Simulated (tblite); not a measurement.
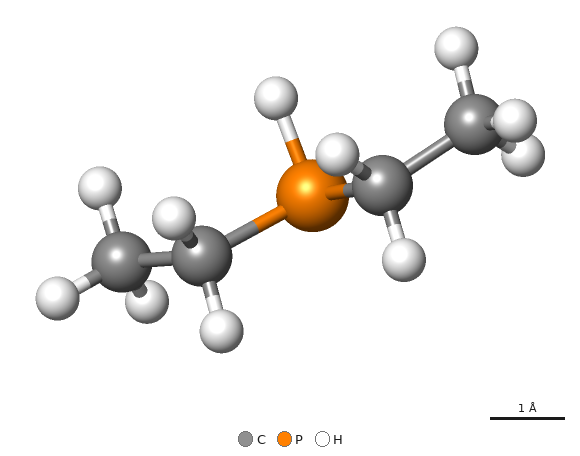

This is the input geometry for a relaxation of C4H11P. Style: ball-and-stick. Shown from a free direction.

Level of theory: tblite, GFN2-xTB geometry optimisation, gas phase.

```xyz
16

C     2.7207    0.2212   -0.3769
C     1.3478   -0.4489   -0.3720
P     0.1386    0.4894    0.6507
C    -1.4030   -0.4422    0.2185
C    -2.6477    0.2296    0.7776
H     3.1221    0.3121    0.6315
H     3.4176   -0.3563   -0.9811
H     2.6615    1.2341   -0.8034
H     0.9911   -0.5544   -1.3883
H     1.4486   -1.4638    0.0554
H    -0.0611    1.5803   -0.2382
H    -1.3309   -1.4620    0.6473
H    -1.4933   -0.5465   -0.8502
H    -2.6077    0.3198    1.8590
H    -2.7720    1.2454    0.3545
H    -3.5400   -0.3489    0.5223
```

Q: What does the optimiser find from here?

A: The atom that moves furthest after the best rigid fit is H11 (0.099 Å). Largest moves by element: H 0.099 Å, P 0.089 Å, C 0.032 Å. Near-neighbour distances that change, for instance: C2–P3 1.841 → 1.865 Å, P3–H11 1.421 → 1.404 Å, P3–C4 1.852 → 1.865 Å, C1–H8 1.101 → 1.089 Å. Among the angles between lasting bonds that change: C2–P3–H11 97.8° → 95.2°. Over 45 geometry steps the energy falls by 0.046 eV.

Final geometry:

```xyz
16

C     2.7051    0.2344   -0.4016
C     1.3495   -0.4581   -0.3565
P     0.1488    0.4609    0.7349
C    -1.3972   -0.4542    0.2347
C    -2.6497    0.2430    0.7485
H     3.1180    0.3291    0.6004
H     3.4040   -0.3356   -1.0113
H     2.6120    1.2324   -0.8261
H     0.9352   -0.5546   -1.3640
H     1.4598   -1.4640    0.0609
H    -0.0413    1.5298   -0.1557
H    -1.3299   -1.4592    0.6630
H    -1.4332   -0.5526   -0.8540
H    -2.6158    0.3383    1.8317
H    -2.7334    1.2419    0.3245
H    -3.5395   -0.3227    0.4775
```

After the run, drawn alike:

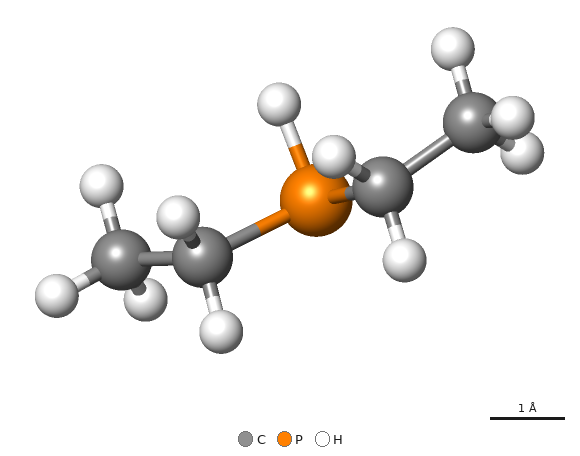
